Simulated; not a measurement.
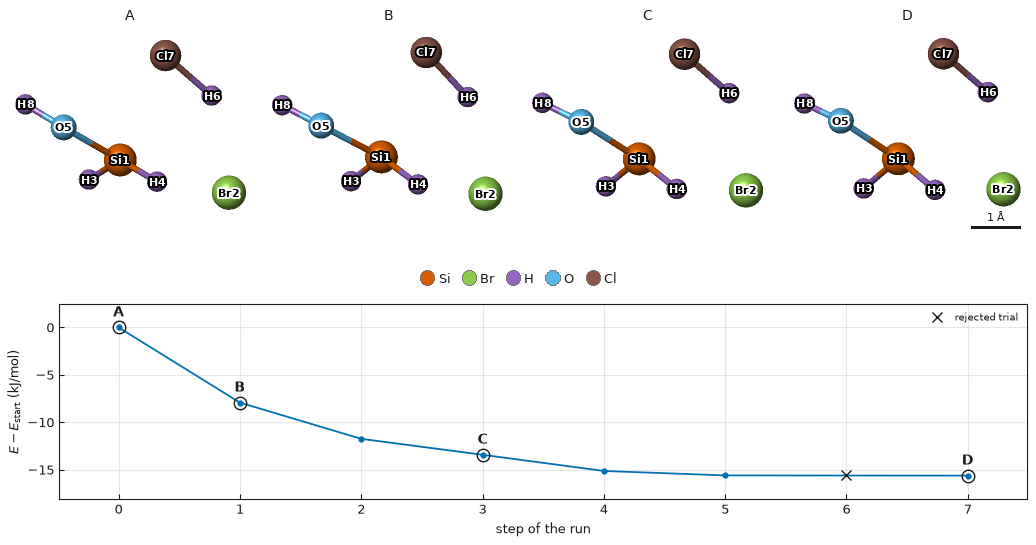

Frames of a constrained relaxation of SiH4OBrCl, marked on the history of the run. The picture is a ball-and-stick view, seen at a tilt.

The reaction that was planned forms Si1–Cl7, Br2–H6 and breaks Si1–Br2, H6–Cl7 (atoms numbered from 1 in input order).

Computed with RKS PBE0-D4/def2-SVP. (held fixed: the distance between atoms 1 (Si) and 7 (Cl), the distance between atoms 2 (Br) and 6 (H), the distance between atoms 1 (Si) and 2 (Br), the distance between atoms 6 (H) and 7 (Cl), counting from 1; force threshold 0.04 eV/Å; at most 150 steps)

Q: Describe the path.

A: Over 6 accepted moves (7 points after the start) the energy falls by 15.6 kJ/mol. The largest force component left free by the constraints goes from 0.91 to 0.0059 eV/Å. The line search rejected the trial step at point 6 of the run, counted from 0. The atom that moves furthest after the best rigid fit is H3 (0.23 Å). By element the largest moves are H 0.23 Å, O 0.14 Å, Br 0.12 Å, Cl 0.10 Å, Si 0.06 Å. Some distances before and after: Si1–O5 1.623 → 1.664 Å, Si1–H3 1.450 → 1.481 Å, Si1–H4 1.442 → 1.472 Å, O5–H8 0.954 → 0.963 Å. Among the angles between lasting bonds that change: H3–Si1–H4 145.4° → 129.9°, Si1–O5–H8 129.5° → 117.3°, H4–Si1–O5 93.2° → 100.3°. From step 0 to 1: Si and Br atoms move most (0.09 Å), energy −7.92 kJ/mol. From step 1 to 3: H3 moves most (0.14 Å), energy −5.50 kJ/mol. From step 3 to 7: H8 moves most (0.12 Å), energy −2.20 kJ/mol.

Cost: the PBE0-D4/def2-SVP run behind this (8 atoms in its input) needed 15 s of wall time on 4 threads of Arm Neoverse V1. The command was `dft run in.yaml --threads 4 --pin off --events-out ev --progress --plain --max-ram 9574MiB`. The host was shared with other jobs. The program was a development build.
